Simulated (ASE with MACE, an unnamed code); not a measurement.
# W in place of Co at several sites of (10-13) twin boundary in hcp Co with 11 % W, 8 of 8 solute atoms at the boundaries (70 atoms)

Aim: make W in place of Co at several sites of (10-13) twin boundary in hcp Co with 11 % W, 8 of 8 solute atoms at the boundaries (70 atoms), relax each, and compare their energies.

Main program and level: unnamed code; Kohn-Sham DFT, PBE, PAW (set soft_2), plane waves.

### Step 1. The structure

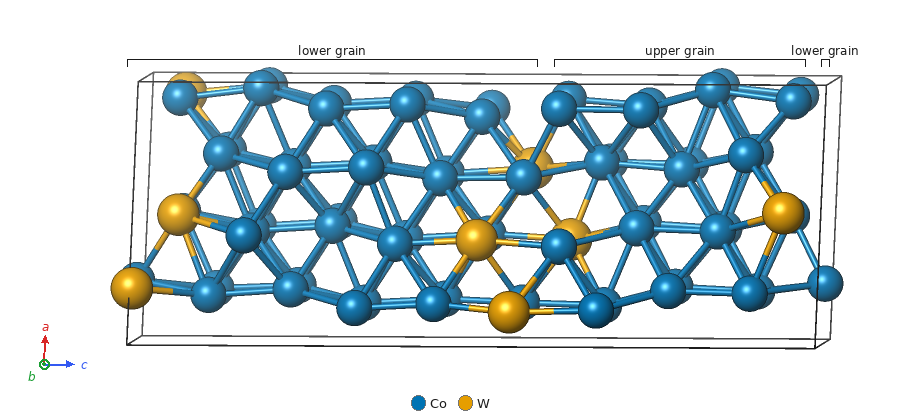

The cell as given, from the side, with the c axis across the page (cobalt blue, tungsten orange). Some periodic images of atoms are drawn too.

The cell holds 70 atoms: 62 Co and 8 W. Cell: a = 8.600 Å, b = 5.046 Å, c = 20.799 Å, α = 90.0°, β = 90.0°, γ = 116.1°. It derives from Co and W. Two grains of Co, mirror images, two boundaries a cell, the joint chosen and relaxed with the MACE-MP-0b2 potential; the cell scaled by Vegard's rule for 8 W among 70 atoms, 8 of them put at random on the 23 sites nearest the other grain and the rest on the 23 sites farthest from it; atoms relaxed with that potential at fixed cell. Lattice constants are starting values near those of PBE. Regions: lower grain, 38 atoms (34 Co and 4 W); upper grain, 32 atoms (28 Co and 4 W).

What the set-up can't give: The cell is under 6 Å thick along one periodic direction, so every atom has periodic images of itself close by, which move with it and show among its neighbours and in g(r). No spin–orbit coupling is included, so levels derived from the heavy atoms are approximate.

### Step 2. Single point at the start

A single point comes first, to see the forces before anything moves.

input.yaml

```yaml
crystal:
  lattice:
    - [8.59978, 0.0, 0.0]
    - [-2.22036, 4.53095, 0.0]
    - [0.0, 0.0, 20.79892]
  atoms:
    - { symbol: Co, position: [0.22622, 0.42543, 0.99667], spin: 1.7 }
    - { symbol: W, position: [0.92533, 0.10301, 0.04949] }
    - { symbol: Co, position: [0.48308, 0.26924, 0.0558], spin: 1.7 }
    - { symbol: Co, position: [0.18505, 0.10367, 0.10567], spin: 1.7 }
    - { symbol: Co, position: [0.71452, 0.2097, 0.11707], spin: 1.7 }
    - { symbol: Co, position: [0.41873, 0.99711, 0.16107], spin: 1.7 }
    - { symbol: Co, position: [0.95846, 0.16012, 0.17146], spin: 1.7 }
    - { symbol: Co, position: [0.66103, 0.42339, 0.21729], spin: 1.7 }
    - { symbol: Co, position: [0.19804, 0.08905, 0.22435], spin: 1.7 }
    - { symbol: Co, position: [0.89973, 0.36777, 0.27063], spin: 1.7 }
    - { symbol: Co, position: [0.43887, 0.01999, 0.27838], spin: 1.7 }
    - { symbol: Co, position: [0.13924, 0.29739, 0.32469], spin: 1.7 }
    - { symbol: Co, position: [0.67751, 0.95511, 0.3339], spin: 1.7 }
    - { symbol: Co, position: [0.38324, 0.22604, 0.38029], spin: 1.7 }
    - { symbol: Co, position: [0.91829, 0.38532, 0.3898], spin: 1.7 }
    - { symbol: Co, position: [0.62815, 0.17964, 0.43508], spin: 1.7 }
    - { symbol: Co, position: [0.15649, 0.30189, 0.44228], spin: 1.7 }
    - { symbol: Co, position: [0.8761, 0.12824, 0.49529], spin: 1.7 }
    - { symbol: Co, position: [0.40333, 0.2698, 0.50073], spin: 1.7 }
    - { symbol: Co, position: [0.93885, 0.34228, 0.94785], spin: 1.7 }
    - { symbol: Co, position: [0.48525, 0.45194, 0.94465], spin: 1.7 }
    - { symbol: Co, position: [0.18727, 0.1961, 0.89323], spin: 1.7 }
    - { symbol: Co, position: [0.72384, 0.4038, 0.8867], spin: 1.7 }
    - { symbol: Co, position: [0.42324, 0.14692, 0.8405], spin: 1.7 }
    - { symbol: Co, position: [0.96831, 0.29132, 0.83138], spin: 1.7 }
    - { symbol: Co, position: [0.66284, 0.57456, 0.78431], spin: 1.7 }
    - { symbol: Co, position: [0.20342, 0.21857, 0.77486], spin: 1.7 }
    - { symbol: Co, position: [0.90096, 0.48382, 0.73156], spin: 1.7 }
    - { symbol: Co, position: [0.44191, 0.13863, 0.72326], spin: 1.7 }
    - { symbol: Co, position: [0.13936, 0.41989, 0.67666], spin: 1.7 }
    - { symbol: Co, position: [0.67104, 0.04089, 0.6685], spin: 1.7 }
    - { symbol: W, position: [0.38672, 0.35734, 0.62314] }
    - { symbol: Co, position: [0.92501, 0.49276, 0.61395], spin: 1.7 }
    - { symbol: W, position: [0.65124, 0.23185, 0.56067] }
    - { symbol: Co, position: [0.14764, 0.41734, 0.5574], spin: 1.7 }
    - { symbol: W, position: [0.21243, 0.91129, 0.00022] }
    - { symbol: Co, position: [0.92587, 0.6026, 0.05187], spin: 1.7 }
    - { symbol: W, position: [0.48771, 0.76834, 0.06011] }
    - { symbol: Co, position: [0.17713, 0.58289, 0.10484], spin: 1.7 }
    - { symbol: Co, position: [0.71794, 0.69431, 0.11671], spin: 1.7 }
    - { symbol: Co, position: [0.41886, 0.4911, 0.16224], spin: 1.7 }
    - { symbol: Co, position: [0.96648, 0.66994, 0.17036], spin: 1.7 }
    - { symbol: Co, position: [0.65803, 0.92382, 0.21616], spin: 1.7 }
    - { symbol: Co, position: [0.19986, 0.5857, 0.22395], spin: 1.7 }
    - { symbol: Co, position: [0.89724, 0.86504, 0.27033], spin: 1.7 }
    - { symbol: Co, position: [0.43959, 0.51476, 0.27932], spin: 1.7 }
    - { symbol: Co, position: [0.13769, 0.798, 0.3223], spin: 1.7 }
    - { symbol: Co, position: [0.67851, 0.45804, 0.33459], spin: 1.7 }
    - { symbol: Co, position: [0.3802, 0.72504, 0.37573], spin: 1.7 }
    - { symbol: Co, position: [0.91507, 0.8918, 0.38855], spin: 1.7 }
    - { symbol: Co, position: [0.62798, 0.67796, 0.43622], spin: 1.7 }
    - { symbol: Co, position: [0.15483, 0.80679, 0.43698], spin: 1.7 }
    - { symbol: Co, position: [0.86053, 0.62355, 0.49199], spin: 1.7 }
    - { symbol: W, position: [0.39691, 0.76404, 0.49517] }
    - { symbol: Co, position: [0.93225, 0.82258, 0.94778], spin: 1.7 }
    - { symbol: W, position: [0.5124, 0.97595, 0.94341] }
    - { symbol: Co, position: [0.19639, 0.69646, 0.89348], spin: 1.7 }
    - { symbol: Co, position: [0.72952, 0.88954, 0.88339], spin: 1.7 }
    - { symbol: Co, position: [0.42983, 0.63743, 0.84178], spin: 1.7 }
    - { symbol: Co, position: [0.9722, 0.79411, 0.82955], spin: 1.7 }
    - { symbol: Co, position: [0.66392, 0.07928, 0.78655], spin: 1.7 }
    - { symbol: Co, position: [0.20574, 0.72141, 0.77549], spin: 1.7 }
    - { symbol: Co, position: [0.90121, 0.99027, 0.73035], spin: 1.7 }
    - { symbol: Co, position: [0.44087, 0.65071, 0.72391], spin: 1.7 }
    - { symbol: Co, position: [0.13718, 0.91616, 0.67591], spin: 1.7 }
    - { symbol: Co, position: [0.68683, 0.55944, 0.66766], spin: 1.7 }
    - { symbol: Co, position: [0.37657, 0.85145, 0.61679], spin: 1.7 }
    - { symbol: Co, position: [0.90534, 0.99105, 0.61143], spin: 1.7 }
    - { symbol: Co, position: [0.6348, 0.72358, 0.55849], spin: 1.7 }
    - { symbol: W, position: [0.12894, 0.91697, 0.5497] }
magnetization:
  spin_polarized: true
kpoints:
  mp_grid: { grid: [2, 4, 1] }
hamiltonian:
  xc: pbe
scf:
  occupations: { method: fermi_dirac, width: 0.1 }
  lower_state_search: "off"
output:
  forces: true
```

Command:

```sh
$ dft run input.yaml --threads 6 --pin off --max-ram 102400MiB --backend cuda --events-out ev --progress --plain --runs-dir out
```

Numbers of over 12 decimals in the logs are rounded to 6 here.

What it wrote:

```text
Engine: dft, x86_64-unknown-linux-gnu
Pseudopotentials: kind: paw
Pseudopotential: Co, paw, valence charge 17, recommended cutoff 420 eV (normal), Co.paw
Pseudopotential: W, paw, valence charge 14, recommended cutoff 420 eV (normal), W.paw
[... 5 lines on functional and potentials left out ...]
device memory: the entry about to start is reckoned to put 29.6 GiB on a device that reports 78.6 GiB free
GPU FFT provider: cuFFT
GPU libraries: cuBLAS 13.8.2, cuFFT 12.4.0, cuSOLVER 12.3.4
Crystal: 70 atoms, lattice volume = 810.434 Å³
Basis set: ecut = 420 eV, 15875 PW (Γ), exchange–correlation on 120×72×288 points (8 copies of the dense FFT grid, shifted against one another)
Bands: 763, of which v1, the nominal top of the filled ones, is band 583 counted from 1 (582 counted from 0)
Symmetry: 1 space group operations
Space group: P1 (ITA 1), of the structure as read, at distance tolerance 9.3e-5 Å
Magnetic group: BNS 1.1 (UNI 1), of the structure as read, at distance tolerance 9.3e-5 Å
k-points: 6 of 8 (time reversal used)
[... 5 lines on functional and potentials left out ...]
Initial density: superposition of atomic densities (chi_scale 0.1, normalization cell, long waves 33 % of neutral atoms (reshape's long-wave potential 1.33 eV rms, cloud 2.88 Å wide))
Starting moments: Σ|m| = 105.4 μB on 62 of 70 sites
Initial wavefunctions: pseudopotential atomic-orbital guess
GPU buffer pool allocated for 311040 grid points (all kernels)
GPU transforms: local potential and band sums: pruned to the plane-wave sphere, on 60×36×144
Functional: x = pbe(κ = 0.804, μ = 0.219515), c = pbe(β = 0.066725)
SCF iter   1: F=—  HF=-401026.454160 eV  |F-HF|=—  |Δ(HF+E_count)|=         —  Δρ=2.95e-1 (↑1.06e-1 ↓2.95e-1)  dr2=7.64e3  dr2_m=8.74e1  M=65.634 μB ∫|m|=69.626 μB  β_m=0.30  ethr=3.10e-3  ⟨swp⟩=4.1  Hψ=26697  notcnv=0  defer=743
preconditioner: auto → Kerker (q_TF=auto, 2.899 Å⁻¹)  [metal: Δε(μ)=0.006 eV  Ē_g=10.491 eV  σ=0.100 eV  W_gap=0.01  n_scr=336 (ndim 8)  ℏωp=33.4 eV  f_vac=0.000  D(μ)=80.06/eV (n_scr^D=1046)]
spin=Collinear: Kerker preconditioning applied to the charge; magnetization (m = ρ↑ − ρ↓) channel mixes plain (no charge-response kernel on spin).
SCF iter   2: F=—  HF=-401015.936866 eV  |F-HF|=—  |Δ(HF+E_count)|=    1.05e1  Δρ=3.22e-1 (↑2.21e-1 ↓3.22e-1)  dr2=3.64e3  dr2_m=7.71e1  M=49.368 μB ∫|m|=54.717 μB  β_m=0.30  ethr=3.10e-3  ⟨swp⟩=3.2  Hψ=22067  notcnv=0  defer=1316
SCF iter   3: F=—  HF=-400935.162072 eV  |F-HF|=—  |Δ(HF+E_count)|=    8.08e1  Δρ=1.86e-1 (↑1.02e-1 ↓1.86e-1)  dr2=4.61e3  dr2_m=2.10e1  M=60.207 μB ∫|m|=67.451 μB  β_m=0.30  ethr=3.10e-3  ⟨swp⟩=3.0  Hψ=19119  notcnv=0  defer=1137
SCF iter   4: F=—  HF=-400921.206662 eV  |F-HF|=—  |Δ(HF+E_count)|=    1.40e1  Δρ=1.60e-1 (↑1.50e-1 ↓1.60e-1)  dr2=1.51e3  dr2_m=7.19e0  M=63.691 μB ∫|m|=71.315 μB  β_m=0.30  ethr=3.10e-3  ⟨swp⟩=3.0  Hψ=22408  notcnv=0  defer=1165
SCF iter   5: F=—  HF=-400897.267518 eV  |F-HF|=—  |Δ(HF+E_count)|=    2.39e1  Δρ=9.68e-2 (↑4.31e-2 ↓9.68e-2)  dr2=1.99e2  dr2_m=1.15e1  M=71.408 μB ∫|m|=79.362 μB  β_m=0.30  ethr=3.10e-3  ⟨swp⟩=3.5  Hψ=22851  notcnv=0  defer=1127
SCF iter   6: F=—  HF=-400895.080965 eV  |F-HF|=—  |Δ(HF+E_count)|=    2.19e0  Δρ=8.33e-2 (↑4.25e-2 ↓8.33e-2)  dr2=2.64e2  dr2_m=9.70e0  M=72.372 μB ∫|m|=80.601 μB  β_m=0.30  ethr=3.10e-3  ⟨swp⟩=3.5  Hψ=16673  notcnv=0  defer=1121
SCF iter   7: F=—  HF=-400892.757689 eV  |F-HF|=—  |Δ(HF+E_count)|=    2.32e0  Δρ=3.61e-2 (↑2.93e-2 ↓3.61e-2)  dr2=3.93e1  dr2_m=5.82e0  M=74.861 μB ∫|m|=83.922 μB  β_m=0.30  ethr=3.10e-3  ⟨swp⟩=2.4  Hψ=10449  notcnv=0  defer=1105
SCF iter   8: F=—  HF=-400892.828194 eV  |F-HF|=—  |Δ(HF+E_count)|=   7.05e-2  Δρ=4.10e-2 (↑3.09e-2 ↓4.10e-2)  dr2=2.10e1  dr2_m=5.04e0  M=75.250 μB ∫|m|=84.801 μB  β_m=0.30  ethr=3.10e-3  ⟨swp⟩=2.5  Hψ=8787  notcnv=0  defer=1101
SCF iter   9: F=—  HF=-400892.379673 eV  |F-HF|=—  |Δ(HF+E_count)|=   4.49e-1  Δρ=3.17e-2 (↑2.13e-2 ↓3.17e-2)  dr2=5.68e0  dr2_m=4.52e0  M=76.220 μB ∫|m|=86.093 μB  β_m=0.30  ethr=1.80e-3  ⟨swp⟩=2.2  Hψ=8796  notcnv=0  defer=1097
SCF iter  10: F=—  HF=-400892.563847 eV  |F-HF|=—  |Δ(HF+E_count)|=   1.84e-1  Δρ=2.34e-2 (↑2.34e-2 ↓2.11e-2)  dr2=3.10e0  dr2_m=3.03e0  M=76.904 μB ∫|m|=87.209 μB  β_m=0.30  ethr=4.87e-4  ⟨swp⟩=2.0  Hψ=8797  notcnv=0  defer=1097
[...]
spin-set hold released at iteration 11 (site moments contracting): the magnetisation degrees of freedom join the quasi-Newton model from the next iteration; the mixer history was flushed
[...]
SCF iter  48: F=—  HF=-400893.228128 eV  |F-HF|=—  |Δ(HF+E_count)|=   4.43e-7  Δρ=4.11e-5 (↑1.87e-5 ↓4.11e-5)  dr2=2.51e-5  dr2_m=1.87e-6  M=79.601 μB ∫|m|=91.732 μB  β_m=0.32  ethr=4.43e-10  ⟨swp⟩=2.0  Hψ=14771  notcnv=0  defer=1088
SCF iter  49: F=—  HF=-400893.228128 eV  |F-HF|=—  |Δ(HF+E_count)|=   2.24e-8  Δρ=4.14e-5 (↑2.20e-5 ↓4.14e-5)  dr2=2.59e-5  dr2_m=1.22e-6  M=79.601 μB ∫|m|=91.732 μB  β_m=0.23  ethr=4.43e-10  ⟨swp⟩=2.0  Hψ=14725  notcnv=0  defer=1088
SCF iter  50: F=—  HF=-400893.228128 eV  |F-HF|=—  |Δ(HF+E_count)|=   3.19e-7  Δρ=1.39e-5 (↑7.49e-6 ↓1.39e-5)  dr2=3.28e-6  dr2_m=2.11e-7  M=79.601 μB ∫|m|=91.732 μB  β_m=0.21  ethr=4.43e-10  ⟨swp⟩=2.0  Hψ=14766  notcnv=0  defer=1088
SCF iter  51: F=—  HF=-400893.228128 eV  |F-HF|=—  |Δ(HF+E_count)|=   2.88e-8  Δρ=6.16e-6 (↑4.58e-6 ↓6.16e-6)  dr2=7.09e-7  dr2_m=1.11e-7  M=79.601 μB ∫|m|=91.732 μB  β_m=0.36  ethr=2.81e-10  ⟨swp⟩=1.0  Hψ=8068  notcnv=0  defer=1088
SCF iter  52: F=—  HF=-400893.228128 eV  |F-HF|=—  |Δ(HF+E_count)|=   4.25e-9  Δρ=7.83e-6 (↑5.13e-6 ↓7.83e-6)  dr2=1.32e-6  dr2_m=7.97e-8  M=79.601 μB ∫|m|=91.732 μB  β_m=0.34  ethr=6.08e-11  ⟨swp⟩=1.1  Hψ=8069  notcnv=0  defer=1088
SCF iter  53: F=—  HF=-400893.228128 eV  |F-HF|=—  |Δ(HF+E_count)|=   1.80e-9  Δρ=7.57e-6 (↑4.09e-6 ↓7.57e-6)  dr2=9.22e-7  dr2_m=9.45e-8  M=79.601 μB ∫|m|=91.732 μB  β_m=0.34  ethr=6.08e-11  ⟨swp⟩=1.1  Hψ=8069  notcnv=0  defer=1088
SCF iter  54: F=—  HF=-400893.228128 eV  |F-HF|=—  |Δ(HF+E_count)|=   8.38e-9  Δρ=8.12e-6 (↑4.51e-6 ↓8.12e-6)  dr2=1.20e-6  dr2_m=6.62e-8  M=79.601 μB ∫|m|=91.733 μB  β_m=0.27  ethr=6.08e-11  ⟨swp⟩=1.3  Hψ=8200  notcnv=0  defer=1088
SCF iter  55: F=—  HF=-400893.228128 eV  |F-HF|=—  |Δ(HF+E_count)|=   1.59e-8  Δρ=5.14e-6 (↑2.40e-6 ↓5.14e-6)  dr2=3.96e-7  dr2_m=4.75e-8  M=79.601 μB ∫|m|=91.733 μB  β_m=0.24  ethr=6.08e-11  ⟨swp⟩=1.0  Hψ=8068  notcnv=0  defer=1088
SCF iter  56: F=—  HF=-400893.228127 eV  |F-HF|=—  |Δ(HF+E_count)|=   6.70e-7  Δρ=3.20e-6 (↑1.62e-6 ↓3.20e-6)  dr2=2.12e-7  dr2_m=1.66e-8  M=79.601 μB ∫|m|=91.733 μB  β_m=0.23  ethr=3.40e-11  ⟨swp⟩=1.0  Hψ=8068  notcnv=0  defer=1088
SCF iter  57: F=-400893.228127 eV  HF=-400893.228127 eV  |F-HF|=6.44e-8  |Δ(HF+E_count)|=   7.80e-9  Δρ=2.14e-6 (↑1.31e-6 ↓2.14e-6)  dr2=7.45e-8  dr2_m=8.08e-9  M=79.601 μB ∫|m|=91.733 μB  ethr=8.58e-12  ⟨swp⟩=2.0  Hψ=17786  notcnv=0
SCF 1 converged in 57 iterations: F = -400893.228127 eV  dr2 = 7.45e-8
  greatest PAW one-centre occupation: 1.001 electrons in one spin orbital (limit 2), on the Co atom at site 13 (counted from 0), in its partial waves of l = 1
SCF converged after 57 iterations
Magnetization: 79.6010 μB (622.8005 up, 543.1995 down)
Absolute magnetization: 91.7618 μB (∫|ρ↑−ρ↓|, with the PAW one-centre terms)
Spin contamination: 2.3545 ħ² per cell (⟨S²⟩ above its minimum at these occupations)
Per-site moments (μB) at R_I (Å): [(0.692735, 0.988172), (-0.278289, 0.994847), (0.992582, 1.025413), (1.101561, 0.992532), (1.004666, 1.002086), [...]
Free energy (F): -400893.228127 eV
Harris-Foulkes:  -400893.228127 eV  (|F-HF|=6.44e-8)
Internal energy: -400890.705469 eV  (E = F + TS)
E sigma→0 (E₀):  -400891.966798 eV
Entropy (-TS):   -2.522658 eV (-36.038 meV/atom)
Fermi energy:    18.987154 eV
--- Per-component energies (eV) ---
  E_band       = -15871.236105
  E_kinetic    = 31753.447173
  E_local      = -195614.131635  (includes V_loc(G=0)·N_el)
  E_nonlocal   = 28153.356130
  E_hartree    = 82884.976348
  E_xc         = -11996.169801
  E_vxc        = -14635.394060  (∫ρ·V_xc dr)
  E_paw        = -162439.314996  (= ΣΔE_a)
  E_vpaw       = -31298.485267  (= ΣTr[D̂ρ^β])
  E_aug_tail   = 0.004527  (compensation charges beyond the density's cutoff)
  E_ewald      = -173632.873215
  E_smearing   = -2.522658  (= −TS)
  E_closure    = 0.000000  (closes the sum)
  Σ components = -400893.228127   (vs F -400893.228127, Δ=0.00e0)
--- Forces (eV/Å), atoms counted from 1 ---
  atom   1  Co     0.13606039     0.05832134     0.29379917
  atom   2  W     -0.01310238    -0.24946171    -0.00420847
  atom   3  Co     0.11661035     0.40100472     0.11511941
  atom   4  Co    -0.01503566    -0.29637738     0.00791154
  atom   5  Co     0.08460557     0.05756706    -0.06258183
  atom   6  Co    -0.26439378     0.03956065     0.05533840
  atom   7  Co    -0.00189764     0.00838876     0.04717014
  atom   8  Co    -0.05852151     0.12100585     0.01156058
  atom   9  Co     0.07584957    -0.08591760     0.08294839
  atom  10  Co     0.01792096    -0.05874276    -0.01051093
  atom  11  Co    -0.02534636     0.00402687     0.03033662
  atom  12  Co    -0.01587074    -0.08792495     0.01542182
  atom  13  Co     0.02178780     0.05806275     0.10191539
  atom  14  Co    -0.15637318     0.12771679    -0.01076840
[...]
atom  69  Co    -0.27269401    -0.05623932    -0.19073420
  atom  70  W     -0.21140732    -0.11490996     0.11185008
  max |Σ_I F_I| component: 1.82e-5 eV/Å
```

The job ended after 16 s (1 × NVIDIA H100 80GB HBM3 with 6 threads of AMD EPYC 7R13 (Zen 3), shared host; peak memory 1.6 GiB; 59 s of CPU time).

In the SCF lines HF is the Harris–Foulkes energy and dr2 the Hartree energy of the density residual, in eV; the loop may stop once dr2 is under the threshold and the program's other checks hold. Hψ counts applications of the Hamiltonian.

That memory is the host's; the program planned 29.6 GiB on the GPU.

The r.m.s. force at the start is 0.13 eV/Å.

(Part 1 of 4 ends here.)

[Logs are printed without paths, hosts, clocks, repeated set-up lines and the standing remarks that a program may print on its own settings, such as how far it seeks lower states.]

[Hosts, paths, dates, database ids (printed as entryN), source tags and the programs' standing remarks are cut or masked in the printed files.]
